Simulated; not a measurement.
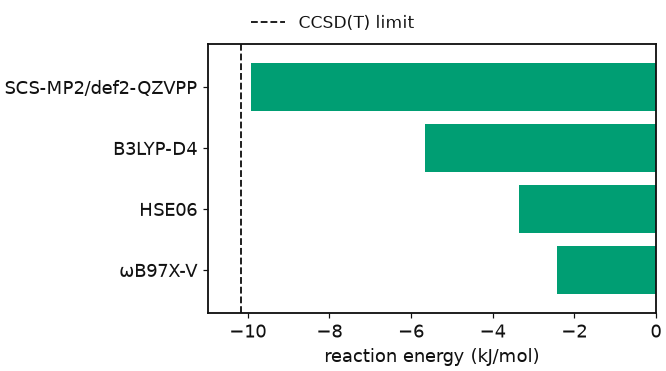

Electronic reaction energy of C₂H₄BrCl (CC(Cl)Br) + HI (I) → C₂H₄ClI (CC(Cl)I) + HBr (Br) (SMILES in brackets) at several levels (functionals in def2-TZVPP unless a basis is named), isolated molecules at PBE0-D4 triple-zeta geometries, minima by their frequencies, no zero-point or thermal terms. The line is frozen-core CCSD(T) at the basis limit (MP2 extrapolated from triple and quadruple zeta, plus CCSD(T) less MP2 in a smaller set). No dispersion term is added to HSE06. The distance of SCS-MP2/def2-QZVPP to the limit includes basis error. Core potentials past Kr. The limit lies 5.0 kJ/mol from CCSD(T)/def2-TZVPP, so the line itself is uncertain by a part of that.

What range do the values span, the line included?

From −10.2 kJ/mol (CCSD(T) limit) to −2.4 kJ/mol (ωB97X-V).

Which level comes closest to the line (CCSD(T) limit), and which misses most?

Closest SCS-MP2/def2-QZVPP (−9.9 kJ/mol), against −10.2 kJ/mol; farthest ωB97X-V (−2.4 kJ/mol).

Caveats: no scalar relativity up to krypton; outer-core shells are correlated without core-valence functions, which makes the correlated values less sure; spin-orbit coupling is left out, and with I it can shift these values.
